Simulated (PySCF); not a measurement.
Excited-state calculation of C4H8Si

System: C4H8Si, SMILES CC#CC[SiH3].
Method: TDDFT PBE0/def2-SVPD, vertical, gas phase, core orbitals frozen in the response (PySCF 2.14.0).

The geometry comes from this level: GFN2-xTB.

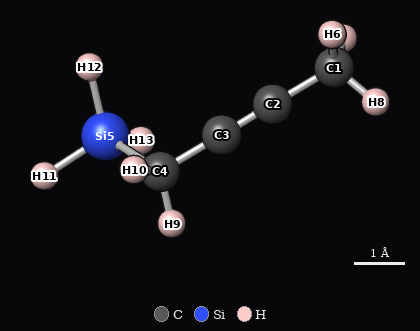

Fig. 1: The input geometry (ball-and-stick view, seen at a tilt; atoms are numbered from 1 in the order of the input). Bond lengths as drawn: C–C 1.20 to 1.45 Å, C–H 1.09 Å, C–Si 1.91 Å and H–Si 1.46 to 1.47 Å.

Input:
```
{"job": {"kind": "uv", "xc": "PBE0", "basis": "def2-SVPD", "nstates": 6, "ntriplets": 2}, "charge": 0, "multiplicity": 1}
C      2.718932     0.594195    -0.220446
C      1.407487     0.055504     0.077902
C      0.329497    -0.402932     0.333048
C     -0.977420    -0.942380     0.630190
Si    -2.369927     0.169305    -0.059578
H      3.139518     1.066840     0.667340
H      2.649049     1.336692    -1.015812
H      3.387346    -0.204690    -0.542283
H     -1.051219    -1.945488     0.201515
H     -1.080773    -1.044043     1.713907
H     -3.655657    -0.445706     0.283030
H     -2.269947     1.496495     0.547481
H     -2.231274     0.266696    -1.512615
```

The first line tells a small driver script what to run in PySCF; the rest is the geometry in Å.

Hardware: 1 CPU thread, shared host.

Command:
```bash
OMP_NUM_THREADS=1 python <driver script> task.json out
```

The program's output:
```
coarse grid: 10928 points
cycle   1  E = -446.0533898043  dE =  3.425e-01  |g| = 3.440e-01  |ddm| = 7.304e+00
cycle   2  E = -446.0578208630  dE = -4.431e-03  |g| = 3.137e-01  |ddm| = 2.072e+00
cycle   3  E = -446.0874437627  dE = -2.962e-02  |g| = 3.124e-02  |ddm| = 7.848e-01
cycle   4  E = -446.0877119208  dE = -2.682e-04  |g| = 1.114e-02  |ddm| = 1.282e-01
cycle   5  E = -446.0877241047  dE = -1.218e-05  |g| = 9.163e-03  |ddm| = 4.268e-02
cycle   6  E = -446.0877448252  dE = -2.072e-05  |g| = 1.492e-03  |ddm| = 1.709e-02
cycle   7  E = -446.0877453526  dE = -5.274e-07  |g| = 1.997e-04  |ddm| = 3.444e-03
final grid: 99736 points
cycle   8  E = -446.1479356731  dE = -1.685e-05  |g| = 5.660e-03  |ddm| = 9.192e-02
cycle   9  E = -446.1479347813  dE =  8.918e-07  |g| = 5.998e-03  |ddm| = 2.145e-02
cycle  10  E = -446.1479444210  dE = -9.640e-06  |g| = 4.578e-04  |ddm| = 1.081e-02
cycle  11  E = -446.1479444657  dE = -4.468e-08  |g| = 2.166e-04  |ddm| = 8.851e-04
cycle  12  E = -446.1479444765  dE = -1.088e-08  |g| = 6.742e-05  |ddm| = 3.571e-04
cycle  13  E = -446.1479444776  dE = -1.102e-09  |g| = 8.059e-06  |ddm| = 1.327e-04
cycle  14  E = -446.1479444777  dE = -2.228e-11  |g| = 1.271e-06  |ddm| = 5.606e-05
```

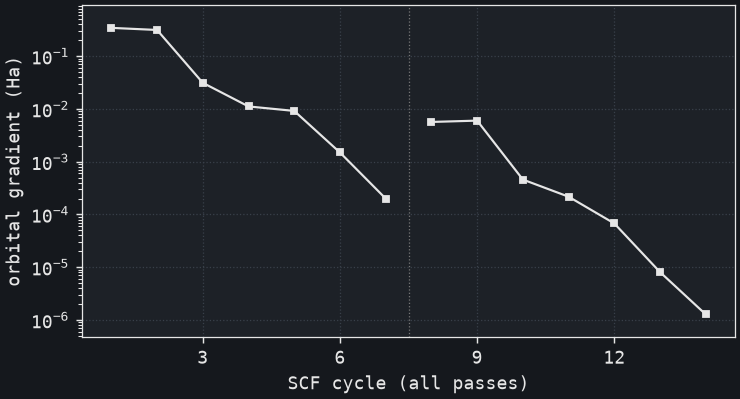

Fig. 2: Convergence of the self-consistent field: orbital gradient against the SCF cycle. The dotted line marks the change from a coarse to the final integration grid. The first 7 cycles use a coarse grid, the final grid takes over at cycle 8, and the field converges after 14 cycles in all.

```
converged SCF energy = -446.1479444777

Static polarisability (au): isotropic 76.782, principal 59.451 64.925 105.970

Singlet excitations
state   eV       nm        f      main configurations
  1   6.2353    198.8   0.00084   H->L 0.97
  2   6.4758    191.5   0.00075   H->L+3 0.53, H->L+5 0.13, H-1->L 0.12
  3   6.5175    190.2   0.00175   H-1->L 0.84, H->L+3 0.09
  4   6.6783    185.7   0.06409   H->L+1 0.49, H-1->L+3 0.25, H->L+4 0.13
  5   6.7351    184.1   0.00052   H-1->L+1 0.49, H-1->L+4 0.20, H->L+3 0.17
  6   6.9392    178.7   0.00485   H->L+2 0.95

Triplet excitations (Tamm-Dancoff, eV): 5.3862 5.8704
```

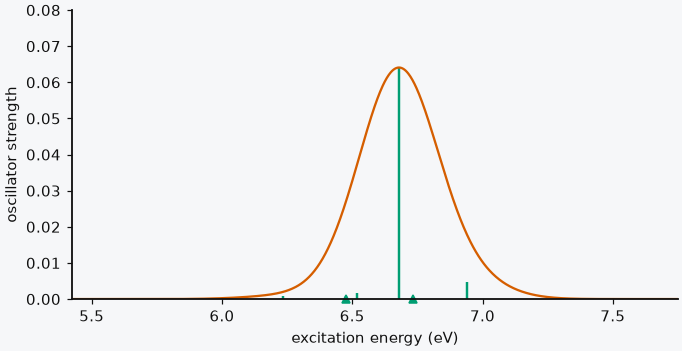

Fig. 3: Computed excitations as sticks (degenerate states added up, dark ones marked on the axis), with a Gaussian envelope of 0.35 eV full width at half maximum, scaled to the tallest. Of the 6 states the lowest lies at 6.24 eV (f = 0.001); the strongest line is at 6.68 eV, or 186 nm (f = 0.064).

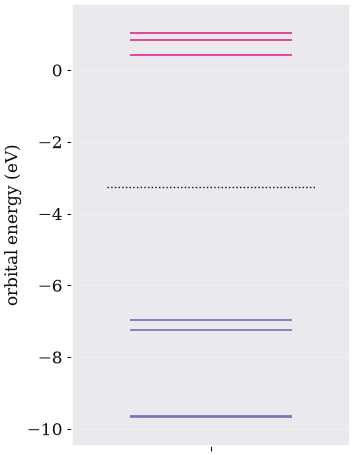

Fig. 4: Orbital energies near the frontier; the dotted line parts filled from empty levels, and levels within 0.02 eV of each other stand side by side. Highest filled −6.96 eV, lowest empty 0.42 eV, 7.38 eV apart.

Results in brief:

```csv
quantity,value
outcome,converged
total energy,−446.147944 hartree
HOMO,−6.96 eV
LUMO,0.42 eV
dipole moment,0.42 D
mean polarisability,76.78 a.u.
lowest singlet excitation,6.24 eV
wall time,16 s
peak memory,0.75 GiB
```

Hardware used: one thread of Arm Neoverse V1. The machine was shared with other jobs.
